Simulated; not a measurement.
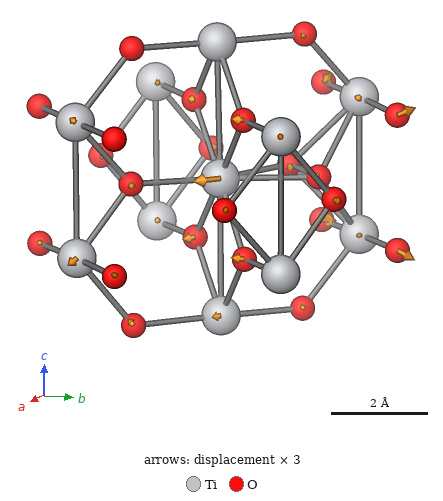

A relaxation of a defect cell of composition Ti$_{24}$O$_{49}$ (cell charge −2). The starting structure is drawn; orange arrows show the displacements, 3 times their true length.

A ball-and-stick model of the atoms within 4.2 Å of the atom that moves most (axes of the cell of the calculation (origin shifted)), seen slightly off an axis.

All numbers below come from DFT, PBEsol, PAW, plane waves. (plane-wave cutoff 420 eV; k-point mesh 1 × 1 × 1; mesh shifted by (0.25, 0.25, 0.25); no spin polarisation; atoms relaxed in a fixed cell; force threshold 0.03 eV/Å; at most 80 steps)

> Describe the change and its energy.

After 8 geometry steps the energy has fallen by 1.111 eV per cell of the calculation. Largest force component: 1.5 eV/Å at the start, 0.022 eV/Å at the end. The atom that moves furthest is a Ti atom (0.22 Å along [1 −1 0]). By element the largest moves are Ti 0.22 Å, O 0.15 Å. The cell doesn't change. Near-neighbour distances that change, for instance: O–Ti 2.037 → 1.827 Å, O–Ti 2.054 → 2.248 Å, O–Ti 2.075 → 2.226 Å, Ti–Ti 2.917 → 3.000 Å. Among the angles between lasting bonds that change: Ti–O–O 68.5° → 72.2°, Ti–O–O 68.1° → 71.5°, Ti–O–Ti 115.7° → 118.6°.

Limits of the set-up: the cell is charged, on a uniform background, and energies carry no finite-size correction.

Time and hardware: the PBEsol relaxation behind this (73 atoms in its input) took 7.2 s of wall time on one NVIDIA GB200 GPU, with 8 threads of Arm Neoverse V2. Command: `dft run in.yaml --threads 8 --pin off --max-ram 118750MiB --runs-dir r --events-out ev --progress --plain --backend cuda --devices 0, --max-vram 170GiB`. The host was shared, so the time is rough. The program was a development build.
